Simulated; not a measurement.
# Run report: Ti₃Hg, single-point calculation

System: Ti₃Hg (4 atoms in the cell).
Method: DFT r2SCAN, scalar-relativistic, plane waves, PAW, no spin polarisation.

The structure was made by swapping elements on the sites of another compound; it need not be a known phase. It belongs to a series of runs on one base structure; here: BiF3 (D0_3) type (Fm-3m, No. 225). Figures and captions count atoms from 1; the log counts them from 0 in places.

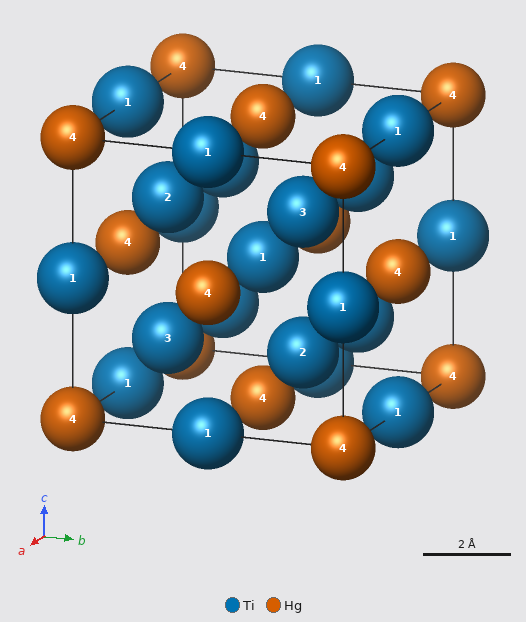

The structure as given in the input (spheres-only view of the cell 4 times as large as that of the calculation, set on its symmetry axes, seen slightly off an axis; atoms are numbered from 1 in the order of the input).

Input file
```yaml
crystal:
  lattice:
    - [0.0, 3.361847909, 3.361847909]
    - [3.361847909, 0.0, 3.361847909]
    - [3.361847909, 3.361847909, 0.0]
  atoms:
    - { symbol: Ti, position: [0.5, 0.5, 0.5] }
    - { symbol: Ti, position: [0.25, 0.25, 0.25] }
    - { symbol: Ti, position: [0.75, 0.75, 0.75] }
    - { symbol: Hg, position: [0.0, 0.0, 0.0] }
basis:
  ecutwfc: 500
kpoints:
  mp_grid: { grid: [6, 6, 6] }
hamiltonian:
  xc: r2scan
scf:
  occupations: { method: gaussian, width: 0.1 }
  lower_state_search: "off"
output:
  forces: true
  stress: true
  eigenvalues: true
```

Hardware: 1 thread of AMD EPYC (Zen 3), 24 GiB of memory available, shared host.

Command:
```bash
dft run input.yaml --threads 1 --pin off --max-ram 2560MiB --backend cpu --events-out ev --progress --plain --runs-dir out
```

Log
```
Engine: dft, x86_64-unknown-linux-gnu
Pseudopotentials: kind: paw
Pseudopotential: Ti, paw, valence charge 12, recommended cutoff 500 eV (meta_gga), Ti.paw
Pseudopotential: Hg, paw, valence charge 20, recommended cutoff 500 eV (meta_gga), Hg.paw
Functional definition: r2SCAN
  parameter k0 = 0.174
  parameter k1 = 0.065
  parameter a1 = 4.9479
  exchange = r2scan_x(k0 = k0, k1 = k1, a1 = a1)
  correlation = r2scan_c
Crystal: 4 atoms, lattice volume = 75.991 Å³
Basis set: ecut = 500 eV, 1917 PW (Γ), exchange–correlation on 144×144×144 points (64 copies of the dense FFT grid, shifted against one another)
Bands: 34, of which v1, the nominal top of the filled ones, is band 28 counted from 1 (27 counted from 0)
Symmetry: 48 space group operations
Space group: Fm-3m (ITA 225), of the structure as read, at distance tolerance 4.2e-5 Å
k-points: 16 of 216
Non-local potential: Ti, projectors of the file, l = 0: 3, l = 1: 2, l = 2: 3, l = 3: 1
Non-local potential: Hg, projectors of the file, l = 0: 3, l = 1: 2, l = 2: 2, l = 3: 1
PAW form: soft (Blöchl's): semilocal exchange-correlation on the pseudo side does not see the compensation charge
PAW frozen core: Ti, regenerated for the run's functional (the file was generated under x = pbe(κ = 0.804, μ = 0.2195149727645171), c = pbe(β = 0.06672455060314922))
PAW frozen core: Hg, regenerated for the run's functional (the file was generated under x = pbe(κ = 0.804, μ = 0.2195149727645171), c = pbe(β = 0.06672455060314922))
PAW one-centre angular grid: Ti, 590 points (default); XC on 160 Gauss nodes
PAW one-centre angular grid: Hg, 590 points (default); XC on 160 Gauss nodes
Initial density: superposition of atomic densities (neutral atoms: chi_scale 0, normalization atom), corrected by the library's trained network
Initial wavefunctions: pseudopotential atomic-orbital guess
Functional: x = r2scan, c = r2scan; τ floored in thin density (d = 2e-4 eV/Å³)
SCF iter   1: F=-21340.122875 eV  HF=-21340.401273 eV  |F-HF|=2.78e-1  |Δ(HF+E_count)|=         —  Δρ=1.79e-2  dr2=3.76e-1  dr2_τ=3.08e-2  ethr=1.77e-3  ⟨swp⟩=4.4  Hψ=1834  notcnv=0
preconditioner: auto → Kerker (q_TF=auto, 2.593 Å⁻¹)  [metal: Δε(μ)=0.094 eV  Ē_g=5.799 eV  σ=0.100 eV  W_gap=0.49  n_scr=14 (ndim 8)  ℏωp=20.9 eV  f_vac=0.000  D(μ)=6.05/eV (n_scr^D=64)]
SCF iter   2: F=-21340.343039 eV  HF=-21340.393778 eV  |F-HF|=5.07e-2  |Δ(HF+E_count)|=   7.50e-3  Δρ=7.36e-3  dr2=6.79e-2  dr2_τ=6.31e-3  ethr=6.71e-4  ⟨swp⟩=2.8  Hψ=1118  notcnv=0  defer=4
SCF iter   3: F=-21340.267497 eV  HF=-21340.398099 eV  |F-HF|=1.31e-1  |Δ(HF+E_count)|=   4.32e-3  Δρ=1.03e-2  dr2=1.48e-1  dr2_τ=6.72e-3  ethr=1.21e-4  ⟨swp⟩=2.4  Hψ=801  notcnv=0  defer=4
SCF iter   4: F=-21340.388210 eV  HF=-21340.389812 eV  |F-HF|=1.60e-3  |Δ(HF+E_count)|=   8.29e-3  Δρ=2.76e-3  dr2=6.74e-3  dr2_τ=4.28e-4  ethr=1.21e-4  ⟨swp⟩=2.2  Hψ=777  notcnv=0  defer=4
SCF iter   5: F=-21340.390476 eV  HF=-21340.390474 eV  |F-HF|=2.06e-6  |Δ(HF+E_count)|=   6.62e-4  Δρ=5.30e-4  dr2=2.37e-4  dr2_τ=1.25e-5  ethr=1.20e-5  ⟨swp⟩=2.1  Hψ=929  notcnv=0  defer=4
SCF iter   6: F=-21340.390471 eV  HF=-21340.390498 eV  |F-HF|=2.77e-5  |Δ(HF+E_count)|=   2.43e-5  Δρ=2.02e-4  dr2=5.18e-5  dr2_τ=1.54e-6  ethr=4.23e-7  ⟨swp⟩=2.9  Hψ=1019  notcnv=0  defer=4
SCF iter   7: F=-21340.390499 eV  HF=-21340.390499 eV  |F-HF|=8.23e-8  |Δ(HF+E_count)|=   4.31e-7  Δρ=3.55e-5  dr2=8.51e-7  dr2_τ=7.08e-8  ethr=9.26e-8  ⟨swp⟩=2.0  Hψ=626  notcnv=0  defer=4
SCF iter   8: F=-21340.390499 eV  HF=-21340.390499 eV  |F-HF|=1.47e-8  |Δ(HF+E_count)|=   3.34e-7  Δρ=9.56e-6  dr2=7.50e-8  dr2_τ=5.68e-9  ethr=1.79e-10  ⟨swp⟩=6.9  Hψ=2107  notcnv=0
SCF 1 converged in 8 iterations: F = -21340.390499 eV  dr2 = 7.50e-8
  greatest PAW one-centre occupation: 1.002 electrons in one spin orbital (limit 2), on the Hg atom at site 3 (counted from 0), in its partial waves of l = 0
SCF converged after 8 iterations
Free energy (F): -21340.390499 eV
Harris-Foulkes:  -21340.390499 eV  (|F-HF|=1.47e-8)
Internal energy: -21340.350426 eV  (E = F + TS)
E sigma→0 (E₀):  -21340.370463 eV
Entropy (-TS):   -0.040073 eV (-10.018 meV/atom)
Fermi energy:    13.800769 eV
--- Per-component energies (eV) ---
  E_band       = -933.163405
  E_kinetic    = 1414.084788
  E_local      = -5040.904945  (includes V_loc(G=0)·N_el)
  E_nonlocal   = 94.353669
  E_hartree    = 2117.037896
  E_xc         = -485.651722
  E_vxc        = -687.198957  (∫ρ·V_xc dr)
  E_paw        = -13138.452354  (= ΣΔE_a)
  E_vpaw       = -995.490412  (= ΣTr[D̂ρ^β])
  E_aug_tail   = 0.000591  (compensation charges beyond the density's cutoff)
  E_vtau       = 47.918398  (kinetic-family band-sum trace: ∫τ·v_τ [+ j·A + Jᵃ·Aᵃ] dr)
  E_ewald      = -6299.909050
  E_core_change = -0.909299  (= ΣΔE_core)
  E_smearing   = -0.040073  (= −TS)
  E_closure    = -0.000000  (closes the sum)
  Σ components = -21340.390499   (vs F -21340.390499, Δ=0.00e0)
--- Forces (eV/Å), atoms counted from 1 ---
  atom   1  Ti     0.00000000    -0.00000000     0.00000000
  atom   2  Ti    -0.00000000     0.00000000    -0.00000000
  atom   3  Ti    -0.00000000     0.00000000     0.00000000
  atom   4  Hg    -0.00000000     0.00000000    -0.00000000
  max |Σ_I F_I| component: 3.70e-17 eV/Å
--- Stress (GPa, compression-positive) ---
       -8.537683      -0.000000      -0.000000
       -0.000000      -8.537683       0.000000
        0.000000       0.000000      -8.537683
  P = ⅓ Tr σ = -8.5377 GPa (-85.377 kbar)
--- Band table (eV; the first three rows and the last of 16) ---
  k-point 0: bands = ["-103.8893", "-51.6532", "-51.6532", "-51.6532", "-45.5808", "-45.5516", "-45.1655", "-20.7879", "-20.7879", "-20.7879", "-20.7572", "-20.7572", "-20.7572", "-20.3476", "-20.3476", "-20.3476", "5.7112", "6.2115", "6.2115", "6.2115", "6.2432", "6.2432", "12.4835", "12.4835", "12.4835", "13.0929", "13.0929", "13.8981", "13.8981", "13.8981", "16.3832", "16.3832", "16.3832", "16.4509"]
  k-point 1: bands = ["-103.8893", "-51.6533", "-51.6533", "-51.6533", "-45.5778", "-45.5530", "-45.1670", "-20.8064", "-20.7943", "-20.7943", "-20.7543", "-20.7543", "-20.7352", "-20.3527", "-20.3441", "-20.3441", "6.0047", "6.2200", "6.2200", "6.2233", "6.2717", "6.2717", "11.9563", "12.3907", "12.3907", "13.3342", "13.3342", "13.8345", "13.8345", "13.8362", "15.6604", "15.9994", "15.9994", "16.4576"]
  k-point 2: bands = ["-103.8893", "-51.6534", "-51.6533", "-51.6533", "-45.5707", "-45.5569", "-45.1701", "-20.8060", "-20.8046", "-20.8046", "-20.7511", "-20.7511", "-20.7342", "-20.3573", "-20.3371", "-20.3371", "6.1190", "6.2311", "6.2311", "6.3360", "6.3360", "6.9573", "10.6741", "12.3303", "12.3303", "13.4965", "13.4965", "13.5764", "13.9779", "13.9779", "15.0574", "15.4458", "15.4458", "16.3408"]
  k-point 15: bands = ["-103.8893", "-51.6535", "-51.6534", "-51.6533", "-45.5636", "-45.5602", "-45.1738", "-20.8715", "-20.8308", "-20.8022", "-20.7522", "-20.7038", "-20.6993", "-20.3704", "-20.3345", "-20.3210", "6.0962", "6.2000", "6.2382", "6.3156", "6.4085", "8.1148", "10.6468", "11.7637", "12.1415", "13.4278", "13.4378", "13.6039", "13.8494", "14.3933", "14.7326", "14.8018", "15.7735", "15.9550"]
```

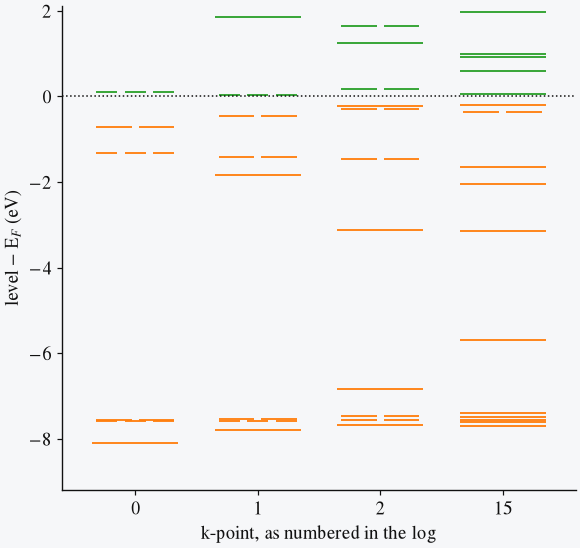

Kohn–Sham levels near the Fermi level (dotted) at the few k-points that the log prints; levels within 0.02 eV of each other stand side by side. The system is metallic on the full mesh.

Results in brief

| quantity | value |
| --- | --- |
| outcome | converged |
| space group (tolerance 0.01 Å) | Fm-3m (225) |
| electrons treated | 56 |
| free energy | −21340.3905 eV |
| Fermi energy | 13.801 eV |
| gap on the k-point mesh | none (metallic) |
| pressure | −8.54 GPa |
| largest force (length of the vector) | under 0.001 eV/Å |
| wall time | 5 s |
| peak memory | 0.63 GiB |

Notes

Spin–orbit coupling is left out, which matters for Hg. The cell is under a tension of 8.5 GPa at this level, so it is not at its equilibrium volume.
